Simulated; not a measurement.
# CAlFO2 (SMILES [F][Al-]12[O][C+]1[O]2): what the fields show

The calculation's input:

```
crystal:
  periodic: [false, false, false]
  atoms:
    - {symbol: C, position_ang: [-0.183877, -0.389167, 1.150865]}
    - {symbol: Al, position_ang: [-2.221039, -0.862929, 1.828508]}
    - {symbol: F, position_ang: [-3.738611, -1.216095, 2.335055]}
    - {symbol: O, position_ang: [-0.680512, -1.617394, 1.284616]}
    - {symbol: O, position_ang: [-1.106895, 0.508897, 1.489308]}
basis:
  gaussian:
    orbitals: def2-TZVPD
hamiltonian:
  xc: pbe0
output: {forces: true, orbitals: {seedname: orbitals}}
```

Command:

```sh
dft run input.yaml --threads 1 --pin off --max-ram 2610MiB --events-out events.jsonl --progress --plain --runs-dir runs
```

Geometry: B3LYP/6-31G*.

These are results of an electronic-structure code, isolated molecule in a Gaussian basis; Kohn-Sham density functional theory, functional PBE0, not measurements.

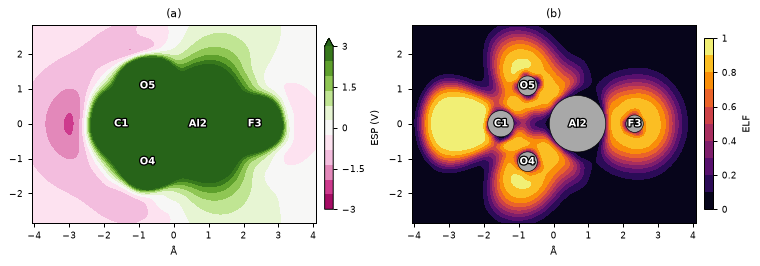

Figure 1. (a) electrostatic potential; (b) electron localisation function on the molecular plane. Grey discs cover the atomic cores in the ELF map.

Describe what can be read from this map.

- Atoms in the plane: C, Al, F and O.
- C–O (1.33 Å): the ELF peaks at about 0.85 between the atoms (a polar covalent bond).
- Al–F (1.64 Å): the ELF peaks at about 0.85 in the valence shell of F, 0.6 Å from its nucleus, and is about 0.30 at the midpoint.
- Al–O (1.80 Å): the ELF peaks at about 0.85 in the valence shell of O, 0.6 Å from its nucleus, and is about 0.50 at the midpoint.
- C–Al (2.20 Å): the ELF is about 0.15 at the midpoint.
- The ELF also peaks beside O4, F3 and O5, away from the bonds: lone-pair regions.
- In this plane, outside the dense part of the molecule, the potential is most negative (−2.0 V) near C1.

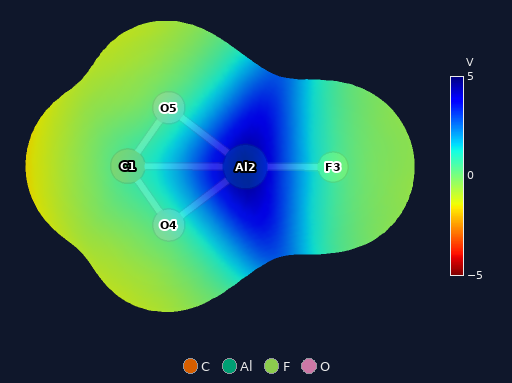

Figure 2. The electrostatic potential painted on the density surface at 0.002 e/bohr³, seen at a tilt; the colour scale runs from red (negative) to blue (positive).

Where is the surface potential most negative and most positive?

The most negative region (about −1.6 V) lies over C1, the most positive (about +4.6 V) over Al2.

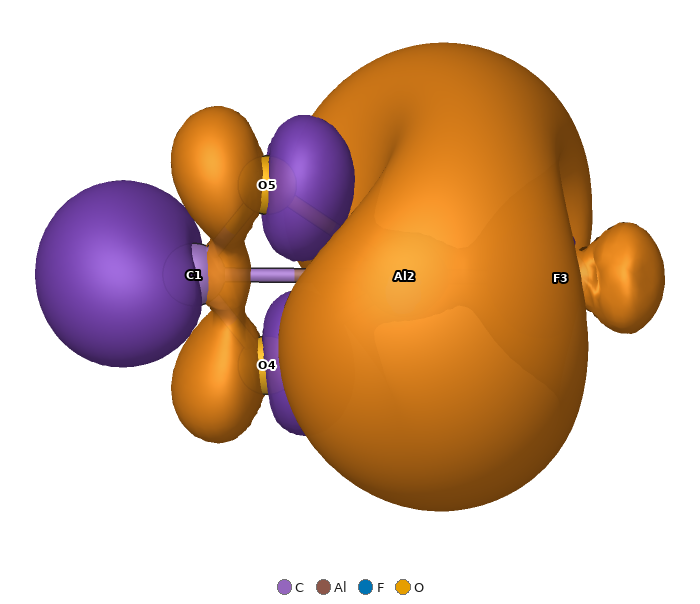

Figure 3. One frontier orbital at ±0.06 Å⁻³ᐟ² (orange and purple are the two phases), seen at a tilt.

Which orbital is it: HOMO or LUMO?

The LUMO, at −2.22 eV. Its weight (Hirshfeld) is mainly on Al2 (about 65 %), F3 (about 10 %), C1 (about 10 %), O4 (about 10 %) and O5 (about 10 %); it is symmetric in the molecular plane (an in-plane orbital: σ, lone-pair or in-plane π type).

The run behind this (5 atoms in its input) took 9.9 s (wall time) on one thread of Arm Neoverse V1. The host was shared, so the time is rough. The program was a development build.
